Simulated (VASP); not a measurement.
# SnS monolayer and its bilayer

What are the lattice, gap and band positions of SnS monolayer, and what does a second sheet change?

Calculated with VASP 6.6.1; optB86b-vdW; plane waves and PAW (Sn, S), in the first sound run; inputs show where later runs differ.

### 1. Set-up

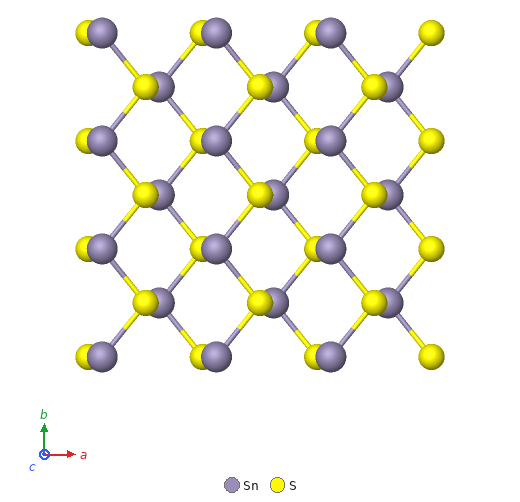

Start, viewed from above; tin purple, sulfur yellow. 3×3×1 cells are drawn. Some periodic images of atoms are drawn too.

The cell holds 4 atoms: 2 Sn and 2 S. Cell: a = 4.300 Å, b = 4.060 Å, c = 22.000 Å, α = 90.0°, β = 90.0°, γ = 90.0°. Vacuum lies along c.

### 2. Relaxing the monolayer

The sheet's cell relaxes in its plane with the atoms, while the vacuum is kept.

INCAR

```
SYSTEM = SnS
PREC = Normal
ENCUT = 350
EDIFF = 1E-06
NELM = 120
ISMEAR = 0
SIGMA = 0.03
LREAL = .FALSE.
ALGO = Normal
GGA = MK
AGGAC = 0
LUSE_VDW = .TRUE.
PARAM1 = 0.1234
PARAM2 = 1
LASPH = .TRUE.
NBANDS = 16
LORBIT = 11
LWAVE = .FALSE.
LCHARG = .FALSE.
KPAR = 4
IBRION = 2
NSW = 50
ISIF = 3
EDIFFG = -0.015
POTIM = 0.4
IDIPOL = 3
LDIPOL = .TRUE.
DIPOL = 0.5 0.5 0.5
LATTICE_CONSTRAINTS = .TRUE. .TRUE. .FALSE.
```

POSCAR

```
SnS
1.0
    4.3000000000      0.0000000000      0.0000000000
    0.0000000000      4.0600000000      0.0000000000
    0.0000000000      0.0000000000     22.0000000000
Sn S
2 2
Direct
    0.1200000000      0.0000000000      0.5636363636
    0.6200000000      0.5000000000      0.4363636364
    0.5000000000      0.5000000000      0.5545454545
    0.0000000000      0.0000000000      0.4454545455
```

KPOINTS

```
Automatic mesh
0
Gamma
7 8 1
0 0 0
```

PAW data sets: Sn and S (PBE family, release 64).

Launch:

```sh
> mpirun -np 4 vasp_std
```

The program printed:

```text
[banner, memory and clock lines left out]
running    4 mpi-ranks, on    1 nodes
 distrk:  each k-point on    1 cores,    4 groups
 distr:  one band on    1 cores,    1 groups

 POSCAR found type information on POSCAR SnS
 POSCAR found :  2 types and       4 ions
|                                                                             |
|               ----> ADVICE to this user running VASP <----                  |
|                                                                             |
|     You have switched on vdW-DFT.                                           |
|     This routine was written and supplied by Jiri Klimes. We recommend      |
|     that you carefully read and cite the following publications:            |
|       J. Klimes, D.R. Bowler, A. Michelides                                 |
|          J. Phys.: Cond Matt. 22 022201 (2010)                              |
|       J. Klimes, D.R. Bowler, A. Michelides                                 |
|          Phys. Rev. B. 83, 195131 (2011)                                    |
|     and references therein.                                                 |
|                                                                             |

|                                                                             |
|               ----> ADVICE to this user running VASP <----                  |
|                                                                             |
|     You enforced a specific xc type in the INCAR file but a different       |
|     [... a line on the potential file left out ...]
|     I HOPE YOU KNOW WHAT YOU ARE DOING!                                     |
|                                                                             |

 LDA part: xc-table for (Slater+PW92), standard interpolation
 POSCAR, INCAR and KPOINTS ok, starting setup
 FFT: planning ... GRIDC
 FFT: planning ... GRID_SOFT
 FFT: planning ... GRID
 WAVECAR not read
 entering main loop
       N       E                     dE             d eps       ncg     rms          rms(c)
DAV:   1     0.131166889455E+03    0.13117E+03   -0.49204E+03   640   0.626E+02
DAV:   2     0.105838560156E+02   -0.12058E+03   -0.11497E+03  1000   0.136E+02
DAV:   3    -0.948868341255E+01   -0.20073E+02   -0.19870E+02   880   0.639E+01
DAV:   4    -0.100860901540E+02   -0.59741E+00   -0.59547E+00   848   0.139E+01
DAV:   5    -0.101006561842E+02   -0.14566E-01   -0.14546E-01   864   0.216E+00    0.828E+00
DAV:   6    -0.931072853024E+01    0.78993E+00   -0.18537E+00   848   0.650E+00    0.562E+00
DAV:   7    -0.929002918520E+01    0.20699E-01   -0.45782E-01   904   0.319E+00    0.192E+00
DAV:   8    -0.927578001853E+01    0.14249E-01   -0.66287E-02   904   0.124E+00    0.268E-01
DAV:   9    -0.927261142915E+01    0.31686E-02   -0.99616E-03   936   0.532E-01    0.104E-01
DAV:  10    -0.927040274893E+01    0.22087E-02   -0.12917E-03   920   0.162E-01    0.541E-02
DAV:  11    -0.926820929471E+01    0.21935E-02   -0.15104E-03   920   0.149E-01    0.382E-02
DAV:  12    -0.926779413606E+01    0.41516E-03   -0.15533E-04   840   0.658E-02    0.185E-02
DAV:  13    -0.926723282971E+01    0.56131E-03   -0.34324E-04   752   0.947E-02    0.198E-02
DAV:  14    -0.926724671126E+01   -0.13882E-04   -0.31545E-05   816   0.408E-02    0.901E-03
DAV:  15    -0.926721464483E+01    0.32066E-04   -0.13367E-04   648   0.724E-02    0.258E-03
DAV:  16    -0.926725519950E+01   -0.40555E-04   -0.24606E-05   840   0.250E-02    0.207E-03
DAV:  17    -0.926733267654E+01   -0.77477E-04   -0.14989E-05   816   0.167E-02    0.165E-03
DAV:  18    -0.926735465098E+01   -0.21974E-04   -0.11569E-06   760   0.544E-03    0.113E-03
DAV:  19    -0.926736180794E+01   -0.71570E-05   -0.10747E-06   664   0.460E-03    0.279E-04
DAV:  20    -0.926736348389E+01   -0.16759E-05   -0.61537E-07   712   0.275E-03    0.408E-04
DAV:  21    -0.926736291483E+01    0.56906E-06   -0.28408E-07   592   0.176E-03
   1 F= -.92673629E+01 E0= -.92673629E+01  d E =-.926736E+01
 curvature:   0.00 expect dE= 0.000E+00 dE for cont linesearch  0.000E+00
 trial: gam= 0.00000 g(F)=  0.726E-01 g(S)=  0.440E-01 ort = 0.000E+00 (trialstep = 0.100E+01)
 search vector abs. value=  0.117E+00
 bond charge predicted
       N       E                     dE             d eps       ncg     rms          rms(c)
DAV:   1    -0.938070404129E+01   -0.11334E+00   -0.34100E+00   776   0.101E+01    0.166E+00
DAV:   2    -0.934291033507E+01    0.37794E-01   -0.30249E-01   824   0.309E+00    0.928E-01
DAV:   3    -0.933746185773E+01    0.54485E-02   -0.21582E-02   920   0.811E-01    0.593E-01
DAV:   4    -0.933456661970E+01    0.28952E-02   -0.36880E-03   816   0.338E-01    0.155E-01
DAV:   5    -0.933410131071E+01    0.46531E-03   -0.11851E-03   832   0.181E-01    0.669E-02
DAV:   6    -0.933411768322E+01   -0.16373E-04   -0.12022E-04   800   0.578E-02    0.431E-02
DAV:   7    -0.933413371920E+01   -0.16036E-04   -0.36329E-05   848   0.357E-02    0.152E-02
DAV:   8    -0.933414578934E+01   -0.12070E-04   -0.71085E-06   888   0.142E-02    0.130E-02
DAV:   9    -0.933414822775E+01   -0.24384E-05   -0.80934E-07   760   0.528E-03    0.605E-03
DAV:  10    -0.933415174881E+01   -0.35211E-05   -0.11423E-06   688   0.539E-03    0.944E-04
DAV:  11    -0.933415237609E+01   -0.62728E-06   -0.17575E-07   768   0.290E-03
   2 F= -.93341524E+01 E0= -.93341524E+01  d E =-.667895E-01
[... from here on, the cycles between the ionic steps are left out ...]
   3 F= -.93364907E+01 E0= -.93364907E+01  d E =-.691278E-01
   4 F= -.93611534E+01 E0= -.93611534E+01  d E =-.246628E-01
   5 F= -.93859923E+01 E0= -.93859923E+01  d E =-.495016E-01
   6 F= -.93861798E+01 E0= -.93861798E+01  d E =-.496892E-01
   7 F= -.93940059E+01 E0= -.93940059E+01  d E =-.782603E-02
   8 F= -.94022692E+01 E0= -.94022692E+01  d E =-.160894E-01
   9 F= -.94074749E+01 E0= -.94074749E+01  d E =-.520569E-02
  10 F= -.94086853E+01 E0= -.94086853E+01  d E =-.641606E-02
  11 F= -.94136994E+01 E0= -.94136994E+01  d E =-.501409E-02
  12 F= -.94151795E+01 E0= -.94151795E+01  d E =-.649422E-02
  13 F= -.94151964E+01 E0= -.94151964E+01  d E =-.651112E-02
  14 F= -.94151961E+01 E0= -.94151961E+01  d E =-.651083E-02
 curvature:  -2.97 expect dE=-0.319E-03 dE for cont linesearch -0.201E-06
 ZBRENT: accuracy reached
 trial: gam= 0.07696 g(F)=  0.462E-04 g(S)=  0.614E-04 ort =-0.265E-04 (trialstep = 0.183E+01)
 search vector abs. value=  0.165E-03
 bond charge predicted
       N       E                     dE             d eps       ncg     rms          rms(c)
DAV:   1    -0.941538451587E+01   -0.18765E-03   -0.19129E-02   672   0.718E-01    0.964E-02
DAV:   2    -0.941530264165E+01    0.81874E-04   -0.14199E-03   808   0.221E-01    0.537E-02
DAV:   3    -0.941528649393E+01    0.16148E-04   -0.66623E-05   840   0.474E-02    0.313E-02
DAV:   4    -0.941528074801E+01    0.57459E-05   -0.11938E-05   744   0.201E-02    0.891E-03
DAV:   5    -0.941528000337E+01    0.74465E-06   -0.39700E-06   840   0.109E-02
  15 F= -.94152800E+01 E0= -.94152800E+01  d E =-.839062E-04
 trial-energy change:   -0.000084  1 .order   -0.000084   -0.000193    0.000026
 step:   1.6126(harm=  1.6126)  dis= 0.00202  next Energy=    -9.415281 (dE=-0.851E-04)
 reached required accuracy - stopping structural energy minimisation
```

Wall time 11 min (4 MPI ranks of AMD EPYC 7R43, shared host); peak memory 1.9 GiB.

The logs omit lines about the potential files and the build; timing stands in the text.

OUTCAR, selected parts (step 2):

```text
ion  position               nearest neighbor table
   1  0.120  0.000  0.564-   3 2.61   3 2.61   4 2.65
   2  0.620  0.500  0.436-   4 2.61   4 2.61   3 2.65
   3  0.500  0.500  0.555-   1 2.61   1 2.61   2 2.65
   4  0.000  0.000  0.445-   2 2.61   2 2.61   1 2.65

  LATTYP: Found a simple orthorhombic cell.
 ALAT       =     4.0600000000
 B/A-ratio  =     1.0591133005
 C/A-ratio  =     5.4187192118

 Subroutine GETGRP returns: Found  4 space group operations
 (whereof  2 operations were pure point group operations)

The static configuration has the point symmetry C_1h.
 The point group associated with its full space group is C_2v.

 Found     20 irreducible k-points:

   k-points           NKPTS =     20   k-points in BZ     NKDIM =     20   number of bands    NBANDS=     16

   dimension x,y,z NGX =    20 NGY =   20 NGZ =  108
   dimension x,y,z NGXF=    40 NGYF=   40 NGZF=  216

   ENCUT  =  350.0 eV  25.72 Ry    5.07 a.u.   6.56  6.19 33.56*2*pi/ulx,y,z

   NELECT =      20.0000    total number of electrons

 k-points in reciprocal lattice and weights: Automatic mesh
   0.00000000  0.00000000  0.00000000       0.018
   0.14285714  0.00000000  0.00000000       0.036
   0.28571429  0.00000000  0.00000000       0.036
   0.42857143  0.00000000  0.00000000       0.036
   0.00000000  0.12500000  0.00000000       0.036
   0.14285714  0.12500000  0.00000000       0.071
   0.28571429  0.12500000  0.00000000       0.071
   0.42857143  0.12500000  0.00000000       0.071
   0.00000000  0.25000000  0.00000000       0.036
[...]
0.28571429  0.50000000  0.00000000       0.036
   0.42857143  0.50000000  0.00000000       0.036

 dipolmoment           0.000000      0.000000     -0.000000 electrons x Angstroem

 average (electrostatic) potential at core
       1 -51.1446       2 -51.1446       3 -93.2414       4 -93.2414

 E-fermi :  -2.2244

 k-point     1 :       0.0000    0.0000    0.0000
  band No.  band energies     occupation
    ...
      6      -5.4910      2.00000
      7      -5.4615      2.00000
      8      -4.0685      2.00000
      9      -4.0451      2.00000
     10      -2.3643      2.00000
     11      -0.9381      0.00000
     12       0.9997      0.00000
     13       1.4218      0.00000
     14       1.9505      0.00000
     15       2.0505      0.00000
    ...

 k-point     2 :       0.1429    0.0000    0.0000
  band No.  band energies     occupation
    ...
      6      -5.3195      2.00000
      7      -5.2192      2.00000
      8      -3.9906      2.00000
      9      -3.5110      2.00000
     10      -2.5402      2.00000
     11      -0.7313      0.00000
     12       0.9474      0.00000
     13       1.3917      0.00000
     14       1.5880      0.00000
     15       1.7725      0.00000
    ...

 k-point     3 :       0.2857    0.0000    0.0000
  band No.  band energies     occupation
    ...
      6      -4.9212      2.00000
      7      -4.6786      2.00000
      8      -3.8511      2.00000
      9      -2.9505      2.00000
     10      -2.6346      2.00000
     11      -0.2364      0.00000
     12      -0.1721      0.00000
     13       0.7823      0.00000
     14       1.1810      0.00000
     15       1.6936      0.00000
    ...

Total vdW correction in eV:      6.1131892

  Total        0.0429884     -0.0122783      0.0040918      0.0000000      0.0000000      0.0000000
  in kB        0.1863363     -0.0532211      0.0177363      0.0000000      0.0000000      0.0000000
  external PRESSURE =       0.0502838 kB  Pullay stress =       0.0000000 kB

  energy-cutoff  :      350.00
  volume of cell :      369.63
      direct lattice vectors                 reciprocal lattice vectors
     4.142131831  0.000000000  0.000000000     0.241421577  0.000000000  0.000000000
     0.000000000  4.056185065  0.000000000     0.000000000  0.246537075  0.000000000
     0.000000000  0.000000000 22.000000000     0.000000000  0.000000000  0.045454545

 POSITION                                       TOTAL-FORCE (eV/Angst)
 -----------------------------------------------------------------------------------
      0.36024      0.00000     12.47448        -0.007253      0.000000      0.007309
      2.43130      2.02809      9.52552        -0.007253      0.000000     -0.007309
      2.20789      2.02809     12.09763         0.007253      0.000000     -0.001189
      0.13682      0.00000      9.90237         0.007253      0.000000      0.001189
 -----------------------------------------------------------------------------------
    total drift:                                0.002066     -0.000000     -0.000003

  FREE ENERGIE OF THE ION-ELECTRON SYSTEM (eV)
  ---------------------------------------------------
  free  energy   TOTEN  =        -9.4152800034 eV

  energy  without entropy=       -9.4152800034  energy(sigma->0) =       -9.41528000

Total vdW correction in eV:      6.1132659

 reached required accuracy - stopping structural energy minimisation

 vacuum level on the upper side and lower side of the slab         1.920         1.920

 total charge
# of ion       s       p       d       tot
------------------------------------------
    1        1.605   1.049   0.138   2.793
    2        1.605   1.049   0.138   2.793
    3        1.353   2.347   0.000   3.700
    4        1.353   2.347   0.000   3.700
--------------------------------------------------
tot          5.916   6.793   0.277  12.986

[... 3 further parts left out ...]
```

CONTCAR:

```
SnS
   1.00000000000000
     4.1421318310430957    0.0000000000000000    0.0000000000000000
     0.0000000000000000    4.0561850646340858    0.0000000000000000
     0.0000000000000000    0.0000000000000000   22.0000000000000000
  Sn              S
     2     2
Direct
     0.0869687099992322    0.0000000000000000    0.5670216501015622
     0.5869687099992323    0.5000000000000000    0.4329783498984380
     0.5330312900007651    0.5000000000000000    0.5498924462703790
     0.0330312900007652    0.0000000000000000    0.4501075537296212
```

The gap is read on the k-mesh alone, so it is an upper bound where the band edges lie off the mesh. The PAW data sets were made with PBE, which is usual practice but a small mismatch for other functionals. The data set Sn keeps the semicore shell frozen, which is cheaper and a little less accurate. The run keeps the 4 symmetry operations of its start, so it cannot find a distortion of lower symmetry.

The steps of the relaxation:

```
step  energy less that of the first step (eV)  largest force (eV/Å)  pressure (GPa)  volume (Å³)
   1                                   0.0000                0.7134            0.36       384.08
   2                                  -0.0668                0.3720           -0.23       395.20
   3                                  -0.0691                0.3177           -0.34       397.76
   4                                  -0.0938                0.2273           -0.22       393.48
   5                                  -0.1186                0.2242            0.08       384.16
   6                                  -0.1188                0.2428            0.11       383.26
   7                                  -0.1266                0.1550            0.04       381.65
   8                                  -0.1349                0.1140           -0.15       376.81
   9                                  -0.1401                0.1078           -0.04       372.32
  10                                  -0.1413                0.1104            0.04       369.14
  11                                  -0.1463                0.0644            0.00       369.73
  12                                  -0.1478                0.0155           -0.03       370.29
  13                                  -0.1478                0.0201           -0.03       370.23
  14                                  -0.1478                0.0179           -0.03       370.25
  15                                  -0.1479                0.0103            0.01       369.63
```

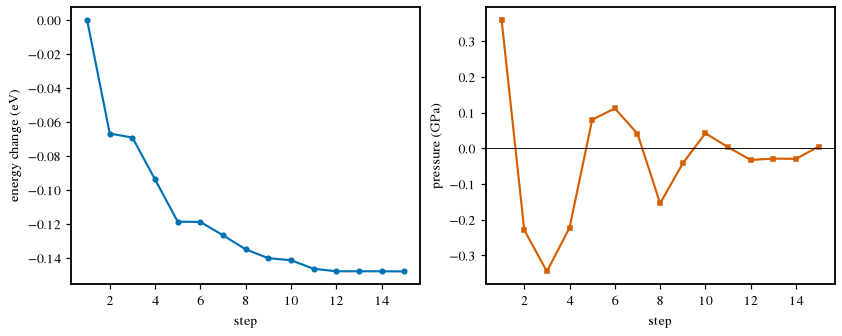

Energy and pressure along the relaxation.

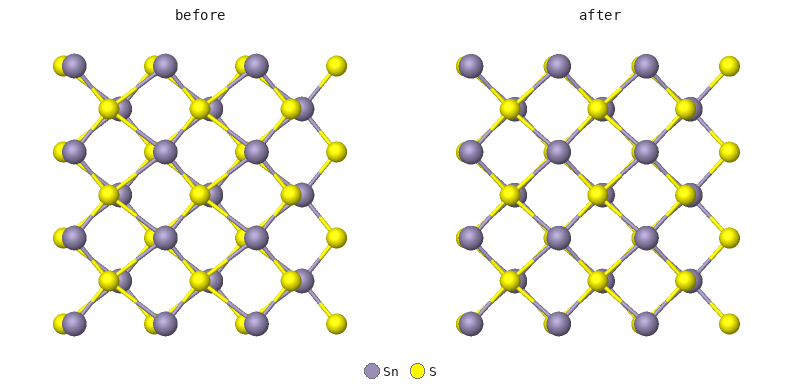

The structure before and after the relaxation, drawn at the same scale.

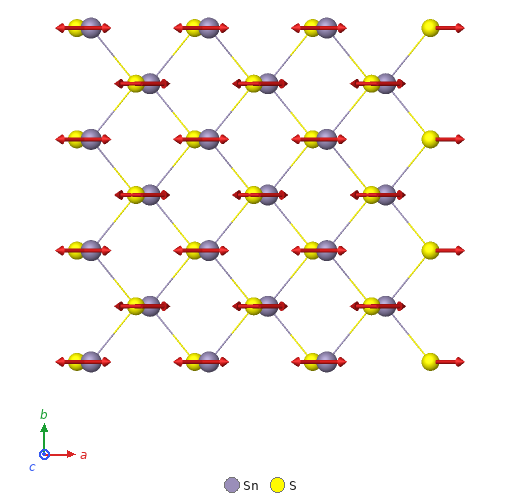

Displacements in the relaxation, exaggerated, measured against the changing cell; the longest in the cell stands for 0.17 Å. 3×3×1 cells are drawn. Some periodic images of atoms are drawn too.

```
cell as run  before  after  change
      a (Å)   4.300  4.142  -3.7 %
      b (Å)   4.060  4.056  -0.1 %
```

The atoms that moved most (Å, along periodic axes as changes of fractional coordinates times the final cell, across vacuum about the mean position):

```
atom      dx     dy      dz  length
  S3   0.137  0.000  -0.102   0.171
  S4   0.137  0.000   0.102   0.171
 Sn1  -0.137  0.000   0.074   0.156
 Sn2  -0.137  0.000  -0.074   0.156
```

The relaxed structure:

```xyz
4
Lattice="4.1421 0.0000 0.0000 0.0000 4.0562 0.0000 0.0000 0.0000 22.0000" Properties=species:S:1:pos:R:3
Sn    0.3602    0.0000   12.4745
Sn    2.4313    2.0281    9.5255
S     2.2079    2.0281   12.0976
S     0.1368    0.0000    9.9024
```

Numbers from this step:

- electronic cycles: 133
- electrons: 20
- free energy (TOTEN): -9.415 eV
- Fermi energy: -2.224 eV
- metallic: no
- dipole moment: 0, 0, 0 e·Å
- gap on the k-mesh: 1.426 eV
- least direct gap on the k-mesh: 1.426 eV

The run ended after 15 ionic steps, 0.148 eV below its first step, once forces and stress met EDIFFG = -0.015.

[end of part 1 of 6]

[Lines on the potential files, build, host, timing and source positions are cut from VASP's logs without a mark.]

[Logs are printed without paths, hosts, clocks, repeated set-up lines and the standing remarks that a program may print on its own settings, such as how far it seeks lower states.]

[Hosts, paths, dates, database ids (printed as entryN), source tags and the programs' standing remarks are cut or masked in the printed files.]

[Runs that stopped without an error message from VASP are left out.]

[In band tables of VASP the shares of atoms and orbitals are scaled to a sum of 1 inside the atoms' spheres.]
